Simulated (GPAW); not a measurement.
# What passes: Au chain with one bond drawn out by 1.4 Å

The transmission of an Au chain with one bond drawn out by 1.4 Å, at zero bias (PBE in GPAW, DZP basis). The grey steps count the channels that the perfect lead has open at each energy, the most that could pass. Where they leave the plot they lie above its upper end. The atoms stand where they were built, without relaxation. Spin–orbit coupling is left out. Both spins are treated alike.

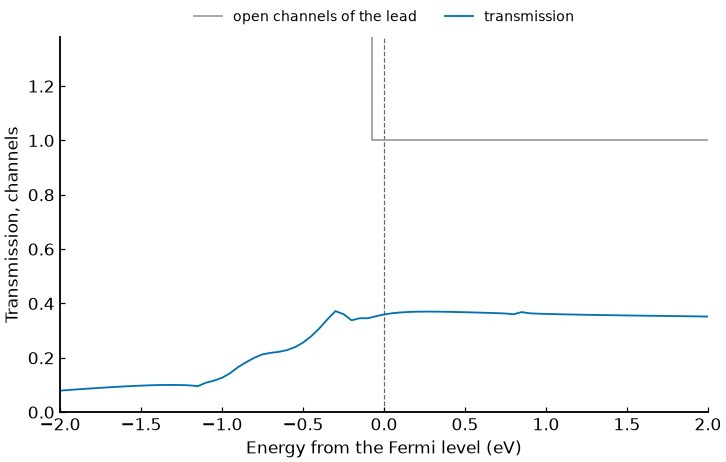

At the Fermi level the lead offers one channel for each spin, of which 0.359 gets through. That makes a conductance of 0.359 G₀ (G₀ = 2e²/h). The leads are straight, evenly spaced chains, which a free chain of such atoms needn't be.

Values given without a source come from calculations.

Measured cost: 68 s on 2 threads of Intel Xeon Platinum 8259CL at 2.50GHz (Skylake/Cascade Lake), shared host (GPAW, transmission, PBE, LCAO, Au, 10 atoms, k-mesh 1×1×3, basis dzp, transverse mesh 1×1).
